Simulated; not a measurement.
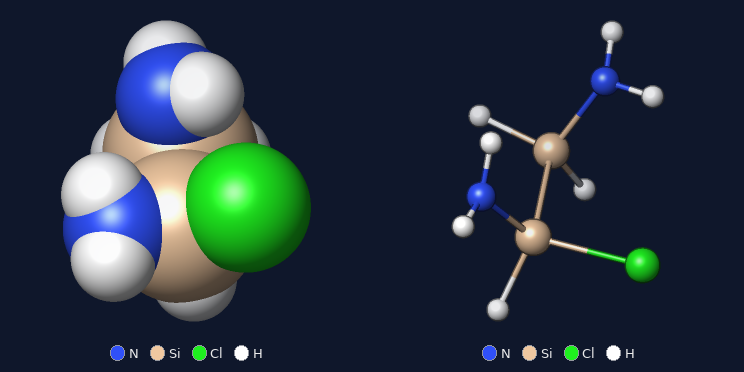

Two views of one molecule.

The computed structure is the end point of a PBE0-D4/def2-TZVP optimisation.

Description:

It has 12 atoms: 1 chlorine, 7 hydrogen, 2 nitrogen and 2 silicon (ClH₇N₂Si₂). As SMILES it reads `N[SiH2][Si@H](N)Cl`. It has no ring. Among its groups: Si–H bond, Si–N bond. This geometry has C1 symmetry. Coordination, clear cases only: 2 Si tetrahedral.

Time and hardware: the PBE0-D4/def2-TZVP relaxation behind this (12 atoms in its input) took 53 s of wall time on 4 threads of Arm Neoverse V2. The host was shared with other jobs. The program was a development build.
